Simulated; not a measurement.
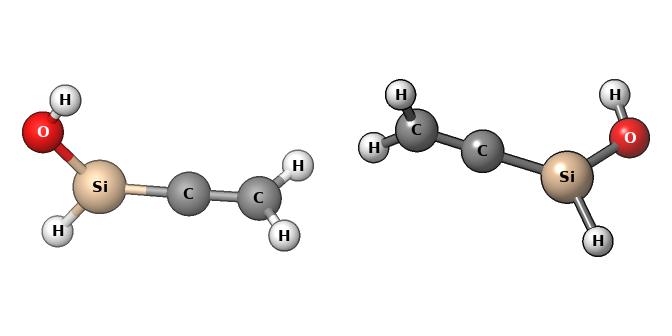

The picture comes from a calculation with the program.

Both panels show the same species.

Description:

The molecule is C2H4OSi. Coordination: 1 O bent; 1 C linear; 1 C trigonal planar; 1 Si trigonal planar.

Cost: the run behind this (8 atoms in its input) took 35 s of wall time on 2 threads of Arm Neoverse V2. The host was shared, and the program was a development build.
